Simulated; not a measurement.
# KCl (001) on ZrN(001): work function and capacitance, part 5 of 5

Aim: how a film of KCl (001) changes the work function of ZrN(001), and how thick it looks to a field.

Plane-wave DFT, LDA, built-in PAW.

So far, upper work function (eV): step 2 (the bare metal) 2.69; step 3 (18 atoms, units 1) 1.85; step 6 (20 atoms, units 2) 1.69; step 9 (22 atoms, units 3) 1.63; step 12 (26 atoms, units 5) 1.70.

## 13. Single point, 26 atoms, units 5, field 0.1 V/Å

input.yaml

```yaml
crystal:
  lattice:
    - [4.44770165, 0.0, 0.0]
    - [0.0, 4.44770165, 0.0]
    - [0.0, 0.0, 40.5214997486]
  atoms:
    - { symbol: Zr, position: [0.0, 0.5, 0.2221043164] }
    - { symbol: Zr, position: [0.5, 0.0, 0.2221043164] }
    - { symbol: "N", position: [0.0, 0.0, 0.2221043164] }
    - { symbol: "N", position: [0.5, 0.5, 0.2221043164] }
    - { symbol: Zr, position: [0.0, 0.0, 0.2799583757] }
    - { symbol: Zr, position: [0.5, 0.5, 0.2799583757] }
    - { symbol: "N", position: [0.0, 0.5, 0.2799583757] }
    - { symbol: "N", position: [0.5, 0.0, 0.2799583757] }
    - { symbol: Zr, position: [0.0, 0.5, 0.3363062186] }
    - { symbol: Zr, position: [0.5, 0.0, 0.3363062186] }
    - { symbol: "N", position: [0.0, 0.0, 0.3368691349] }
    - { symbol: "N", position: [0.5, 0.5, 0.3357614213] }
    - { symbol: Zr, position: [0.0, 0.0, 0.3921391492] }
    - { symbol: Zr, position: [0.5, 0.5, 0.3886733731] }
    - { symbol: "N", position: [0.0, 0.5, 0.3936021014] }
    - { symbol: "N", position: [0.5, 0.0, 0.3936021014] }
    - { symbol: K, position: [0.5, 0.5, 0.466979889] }
    - { symbol: Cl, position: [0.0, 0.0, 0.4634631296] }
    - { symbol: K, position: [0.0, 0.0, 0.5392572903] }
    - { symbol: Cl, position: [0.5, 0.5, 0.539802559] }
    - { symbol: K, position: [0.5, 0.5, 0.6142979398] }
    - { symbol: Cl, position: [0.0, 0.0, 0.6136313299] }
    - { symbol: K, position: [0.0, 0.0, 0.6885825178] }
    - { symbol: Cl, position: [0.5, 0.5, 0.6883979964] }
    - { symbol: K, position: [0.5, 0.5, 0.7622121023] }
    - { symbol: Cl, position: [0.0, 0.0, 0.7626902889] }
kpoints:
  mp_grid: { grid: [8, 8, 1] }
hamiltonian:
  xc: lda
scf:
  occupations: { method: fermi_dirac, width: 0.1 }
  convergence: { dr2_threshold: 1.0e-10 }
efield:
  axis: 3
  dipole_correction: true
  ramp_position: 0.97
  ramp_width: 0.06
  amplitude: 0.1
output:
  write_potential: true
  write_density: true
  volumetric_format: npy
```

Started as:

```console
dft run input.yaml --threads 4 --pin off --max-ram 12288MiB --backend cpu --events-out ev --progress --plain --runs-dir out
```

Numbers of over 12 decimals in the logs are rounded to 6 here.

The program printed:

```text
[...]
Crystal: 26 atoms, lattice volume = 801.598 Å³
Basis set: ecut = 420 eV, 15807 PW (Γ)
Bands: 134, of which v1, the nominal top of the filled ones, is band 108 counted from 1 (107 counted from 0)
Symmetry: 8 space group operations
[...]
k-points: 15 of 64
[...]
k-point 0: bands = [... 104 lower, 2.8710, 2.8710, 2.9900, 2.9900, 3.5363, 4.3740, 4.5717, 4.5717, ... 22 higher]
  k-point 1: bands = [... 104 lower, 2.8274, 3.0174, 3.2012, 3.4786, 4.1546, 4.6210, 4.7996, 4.8187, ... 22 higher]
  k-point 2: bands = [... 104 lower, 2.9594, 4.0212, 4.1606, 4.5445, 4.7648, 4.9026, 5.2289, 5.3944, ... 22 higher]
  k-point 14: bands = [... 104 lower, 6.0625, 6.5851, 6.5851, 6.7784, 6.7784, 7.2662, 7.3713, 7.3713, ... 22 higher]
[key lines of the parts left out:]
SCF converged after 23 iterations
Free energy (F): -48359.126785 eV
Fermi energy:    5.318010 eV
Dipole field:    D = 0.093966 V/Å  (p = 0.416263 e·Å, saw-weighted, corrected)
```

The job ended after 3.2 min (4 threads of Arm Neoverse V2, shared host; peak memory 3.2 GiB).

The dipole is 0.416 e·Å.

## 14. Atoms held, 26 atoms, units 5, field -0.1 V/Å

input.yaml: that of step 13 with these lines changed.

```diff
@@ -44,3 +44,3 @@
   ramp_width: 0.06
-  amplitude: 0.1
+  amplitude: -0.1
 output:
```

The program printed:

```text
[...]
Crystal: 26 atoms, lattice volume = 801.598 Å³
Basis set: ecut = 420 eV, 15807 PW (Γ)
Bands: 134, of which v1, the nominal top of the filled ones, is band 108 counted from 1 (107 counted from 0)
Symmetry: 8 space group operations
[...]
k-points: 15 of 64
[...]
k-point 0: bands = [... 104 lower, 3.0056, 3.0056, 3.1281, 3.1281, 3.6728, 4.5125, 4.7075, 4.7075, ... 22 higher]
  k-point 1: bands = [... 104 lower, 2.9634, 3.1557, 3.3382, 3.6160, 4.2910, 4.7568, 4.9354, 4.9572, ... 22 higher]
  k-point 2: bands = [... 104 lower, 3.0956, 4.1599, 4.2983, 4.6818, 4.9009, 5.0399, 5.3654, 5.5650, ... 22 higher]
  k-point 14: bands = [... 104 lower, 6.2005, 6.7326, 6.7326, 6.8595, 6.8595, 7.4037, 7.4064, 7.4064, ... 22 higher]
[key lines of the parts left out:]
SCF converged after 32 iterations
Free energy (F): -48359.097613 eV
Fermi energy:    5.457967 eV
Dipole field:    D = -0.031151 V/Å  (p = -0.137994 e·Å, saw-weighted, corrected)
```

Wall time 4.2 min (4 threads); peak memory 3.2 GiB.

The dipole is -0.138 e·Å.

## 15. Work function against thickness

T

This step: plane-wave DFT, LDA, built-in PAW; work function against the film's thickness.

The runs are now put side by side.

Table of upper work function by units of the film:

```csv
units of the film,upper work function (eV)
0.00,2.69
1.00,1.85
2.00,1.69
3.00,1.63
5.00,1.70
```

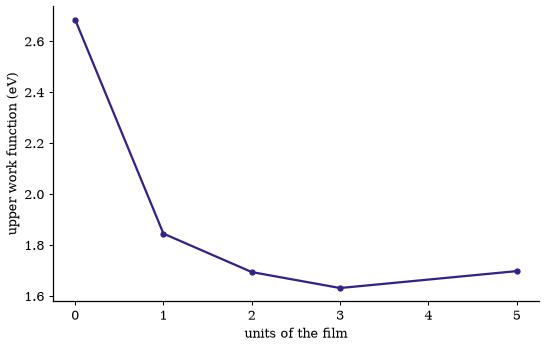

Upper work function, plotted against units of the film.

The dipole along the normal by units of the film:

```csv
units of the film,dipole along the normal (e·Å)
0.00,0.0441
1.00,0.131
2.00,0.149
3.00,0.156
5.00,0.149
```

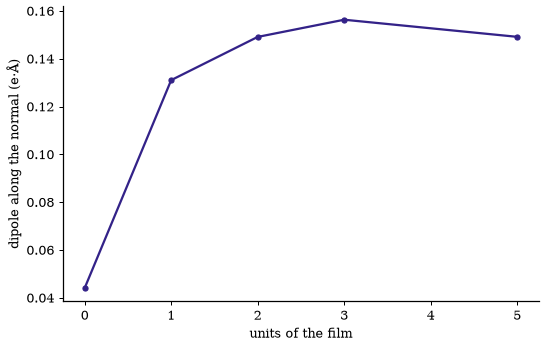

Dipole along the normal against units of the film.

## 16. Varying the input

u

This step: plane-wave DFT, LDA, built-in PAW.

System of this step: 1 unit of KCl (001) on ZrN(001). The cell holds 18 atoms: 8 Zr, 8 N, 1 K and 1 Cl. Cell: a = 4.448 Å, b = 4.448 Å, c = 27.941 Å, α = 90.0°, β = 90.0°, γ = 90.0°. Regions: metal, 16 atoms (8 Zr and 8 N); film, 2 atoms (1 K and 1 Cl). Vacuum lies along c.

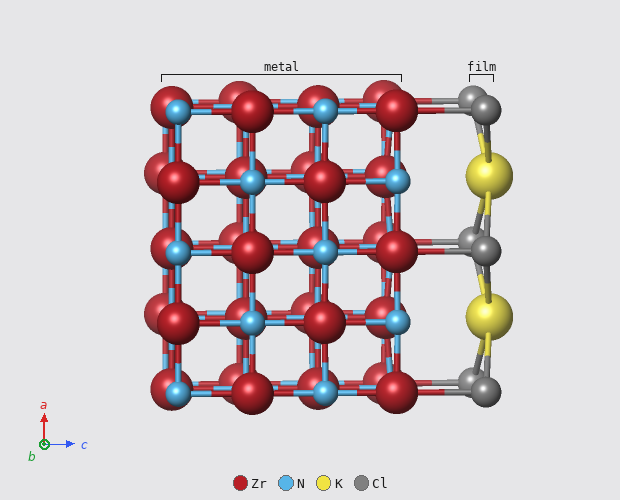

The cell of this step (zirconium red, nitrogen blue, potassium yellow, chlorine grey). 2×1×1 cells are drawn. Some periodic images of atoms are drawn too.

A run with a changed input: it repeats the earlier run at 0.1 V/Å, 1 unit with scf.mixing.algorithm to msr1, scf.mixing.beta to 0.3 and scf.mixing.ndim to 16.

input.yaml

```yaml
crystal:
  lattice:
    - [4.44770165, 0.0, 0.0]
    - [0.0, 4.44770165, 0.0]
    - [0.0, 0.0, 27.9414997486]
  atoms:
    - { symbol: Zr, position: [0.0, 0.5, 0.3221015365] }
    - { symbol: Zr, position: [0.5, 0.0, 0.3221015365] }
    - { symbol: "N", position: [0.0, 0.0, 0.3221015365] }
    - { symbol: "N", position: [0.5, 0.5, 0.3221015365] }
    - { symbol: Zr, position: [0.0, 0.0, 0.4060030189] }
    - { symbol: Zr, position: [0.5, 0.5, 0.4060030189] }
    - { symbol: "N", position: [0.0, 0.5, 0.4060030189] }
    - { symbol: "N", position: [0.5, 0.0, 0.4060030189] }
    - { symbol: Zr, position: [0.0, 0.5, 0.4877008615] }
    - { symbol: Zr, position: [0.5, 0.0, 0.4877008615] }
    - { symbol: "N", position: [0.0, 0.0, 0.4886959595] }
    - { symbol: "N", position: [0.5, 0.5, 0.4871161927] }
    - { symbol: Zr, position: [0.0, 0.0, 0.5693141692] }
    - { symbol: Zr, position: [0.5, 0.5, 0.5640105428] }
    - { symbol: "N", position: [0.0, 0.5, 0.5704278423] }
    - { symbol: "N", position: [0.5, 0.0, 0.5704278423] }
    - { symbol: K, position: [0.5, 0.5, 0.6814470705] }
    - { symbol: Cl, position: [0.0, 0.0, 0.6702678713] }
kpoints:
  mp_grid: { grid: [8, 8, 1] }
hamiltonian:
  xc: lda
scf:
  occupations: { method: fermi_dirac, width: 0.1 }
  convergence: { dr2_threshold: 1.0e-10 }
  mixing: { algorithm: msr1, beta: 0.3, ndim: 16 }
efield:
  axis: 3
  dipole_correction: true
  ramp_position: 0.97
  ramp_width: 0.06
  amplitude: 0.1
output:
  write_potential: true
  write_density: true
  volumetric_format: npy
```

The program printed:

```text
[...]
Crystal: 18 atoms, lattice volume = 552.740 Å³
Basis set: ecut = 420 eV, 10885 PW (Γ)
Bands: 94, of which v1, the nominal top of the filled ones, is band 76 counted from 1 (75 counted from 0)
Symmetry: 8 space group operations
[...]
k-points: 15 of 64
[...]
SCF iter   1: F=—  HF=-38204.268293 eV  |F-HF|=—  |Δ(HF+E_count)|=         —  Δρ=9.50e-2  dr2=9.41e1  ethr=3.10e-3  p=0.146 e·Å  D=4.79e-2 V/Å  ΔV_dip=-1.34 eV  dr2_dipole=6.07e-1  V_vac-E_F(+/−)=9.01/7.78 eV  ⟨swp⟩=7.5  Hψ=6504  notcnv=0  defer=16
[...]
SCF iter  17: F=-38182.059856 eV  HF=-38182.059856 eV  |F-HF|=2.91e-11  |Δ(HF+E_count)|=  2.91e-11  Δρ=2.47e-8  dr2=6.14e-12  ethr=1.00e-12  p=0.310 e·Å  D=1.02e-1 V/Å  ΔV_dip=-2.84 eV  dr2_dipole=1.22e-12  V_vac-E_F(+/−)=2.25/2.52 eV  ⟨swp⟩=21.7  Hψ=6465  notcnv=0
SCF 1 converged in 17 iterations: F = -38182.059856 eV  dr2 = 6.14e-12
[...]
SCF converged after 17 iterations
Free energy (F): -38182.059856 eV
[...]
Internal energy: -38181.807733 eV  (E = F + TS)
E sigma→0 (E₀):  -38181.933795 eV
Entropy (-TS):   -0.252123 eV (-14.007 meV/atom)
Fermi energy:    5.377736 eV
Dipole field:    D = 0.101611 V/Å  (p = 0.310384 e·Å, saw-weighted, corrected)
Work function:   not extracted (applied field tilts the vacuum); planar V_es + V_field profile in the machine report
[...]
--- Band table (eV; the first three rows and the last of 15) ---
  k-point 0: bands = [... 72 lower, 2.9337, 2.9337, 3.0690, 3.0690, 3.5953, 4.4276, 4.6504, 4.6504, ... 14 higher]
  k-point 1: bands = [... 72 lower, 2.9311, 3.0772, 3.2944, 3.5438, 4.2135, 4.6995, 4.8766, 4.8798, ... 14 higher]
  k-point 2: bands = [... 72 lower, 3.0629, 4.0843, 4.2447, 4.6157, 4.8359, 4.9904, 5.2989, 5.4272, ... 14 higher]
  k-point 14: bands = [... 72 lower, 6.0008, 6.6421, 6.6421, 7.4120, 7.6225, 7.6225, 7.6761, 7.6921, ... 14 higher]
```

Elapsed: 51 s, on 4 threads; peak memory 1.8 GiB.

This step gave:

```
energy at zero smearing : -38181.9338 eV
dipole along the normal : 0.3104 e·Å
```

```csv
quantity,this run,earlier run,difference
dipole along the normal (e·Å),0.3104,0.3104,-3.2e-6
```

The dipole moves by under 0.5 % or 5e-5 e·Å. The run took 17 SCF cycles against 27.

## 17. A changed input

 

An input spoilt on purpose, to show how the run answers: it repeats the earlier run at 0.1 V/Å, 1 unit with efield.ramp_position from 0.97 to 0.463, and scf.max_iter set to 80.

input.yaml: that of step 16 with these lines changed.

```diff
@@ -31,3 +31,3 @@
   convergence: { dr2_threshold: 1.0e-10 }
-  mixing: { algorithm: msr1, beta: 0.3, ndim: 16 }
+  max_iter: 80
 efield:
@@ -35,3 +35,3 @@
   dipole_correction: true
-  ramp_position: 0.97
+  ramp_position: 0.463
   ramp_width: 0.06
```

The program printed:

```text
Engine: dft, aarch64-unknown-linux-gnu
Pseudopotentials: kind: paw
Pseudopotential: Zr, paw, valence charge 12, recommended cutoff 420 eV (normal), Zr.paw
Pseudopotential: N, paw, valence charge 5, recommended cutoff 420 eV (normal), N.paw
Pseudopotential: K, paw, valence charge 9, recommended cutoff 420 eV (normal), K.paw
Pseudopotential: Cl, paw, valence charge 7, recommended cutoff 420 eV (normal), Cl.paw
Functional definition: SPW92
  exchange = slater_x
  correlation = pw_c
Crystal: 18 atoms, lattice volume = 552.740 Å³
Basis set: ecut = 420 eV, 10885 PW (Γ)
Bands: 94, of which v1, the nominal top of the filled ones, is band 76 counted from 1 (75 counted from 0)
Symmetry: 8 space group operations
Space group: P4mm (ITA 99), of the structure as read, at distance tolerance 8.2e-5 Å
k-points: 15 of 64
Non-local potential: Zr, projectors of the file, l = 0: 3, l = 1: 2, l = 2: 2, l = 3: 2
Non-local potential: N, projectors of the file, l = 0: 2, l = 1: 2, l = 2: 1
Non-local potential: K, projectors of the file, l = 0: 3, l = 1: 2, l = 2: 2
Non-local potential: Cl, projectors of the file, l = 0: 2, l = 1: 2, l = 2: 2
PAW form: soft (Blöchl's): semilocal exchange-correlation on the pseudo side does not see the compensation charge
PAW frozen core: Zr, regenerated for the run's functional, and the local potential with it (the file was generated under x = pbe(κ = 0.804, μ = 0.219515), c = pbe(β = 0.066725))
PAW frozen core: N, regenerated for the run's functional, and the local potential with it (the file was generated under x = pbe(κ = 0.804, μ = 0.219515), c = pbe(β = 0.066725))
PAW frozen core: K, regenerated for the run's functional, and the local potential with it (the file was generated under x = pbe(κ = 0.804, μ = 0.219515), c = pbe(β = 0.066725))
PAW frozen core: Cl, regenerated for the run's functional, and the local potential with it (the file was generated under x = pbe(κ = 0.804, μ = 0.219515), c = pbe(β = 0.066725))
PAW one-centre angular grid: Zr, 590 points (default); XC on 64 Gauss nodes
PAW one-centre angular grid: N, 110 points (default); XC on 64 Gauss nodes
PAW one-centre angular grid: K, 110 points (default); XC on 64 Gauss nodes
PAW one-centre angular grid: Cl, 110 points (default); XC on 64 Gauss nodes
Initial density: superposition of atomic densities (neutral atoms: chi_scale 0, normalization atom, screened)
Initial wavefunctions: pseudopotential atomic-orbital guess
Functional: x = slater, c = lda
Error: efield: ion 8 (Zr) at fractional coordinate 0.4877 along the field axis lies inside the sawtooth ramp with 2 of the planes that the density is read on at each end, [0.4526, 0.5334] — the ramp must sit in vacuum (an ion there feels the fictitious reversed slope); set or move the ramp (efield.ramp_position / ramp_width) or move the geometry
```

It took 0.28 s on 4 threads; peak memory 0.7 GiB.

The input was rejected at the start.

The program's message: “Error: efield: ion 8 (Zr) at fractional coordinate 0.4877 along the field axis lies inside the sawtooth ramp with 2 of the planes that the density is read on at each end, [0.4526, 0.5334] — the ramp m …”

The fault put into the input: the ramp among the atoms.

## 18. Results

* work function of the strained metal: 2.69 eV
* work function with 1 unit: 1.85 eV
* work function with 2 units: 1.69 eV
* work function with 3 units: 1.63 eV
* work function with 5 units: 1.70 eV

The thickest film changes the work function by -0.99 eV, to 1.70 eV; no ε of the film was obtained. The change is set by the first layers and then levels off. A fall is what compression of the metal's electron tail, or electrons passing from film to metal, would give. In some field runs the program warns of electrons in the vacuum, so the response of those films is left out. Film thickness counts from the metal's top layer to the film's top atom, and the fit includes the thinnest film, which has no interior. The metal is strained by -2.9 % against its tabulated lattice to fit the film, and one registry was run. In 1 run of the series (-0.1 V/Å) the program warns that electrons reach the sawtooth's ramp, which makes dipole and work function less sure.

[Logs are printed without paths, hosts, clocks, repeated set-up lines and the standing remarks that a program may print on its own settings, such as how far it seeks lower states.]

[Hosts, paths, dates, database ids (printed as entryN), source tags and the programs' standing remarks are cut or masked in the printed files.]

[Maps of the electrostatic potential energy from the program leave out the sawtooth potential of an applied field or a dipole correction, so their vacuum need not be flat; planar profiles and work functions include it.]
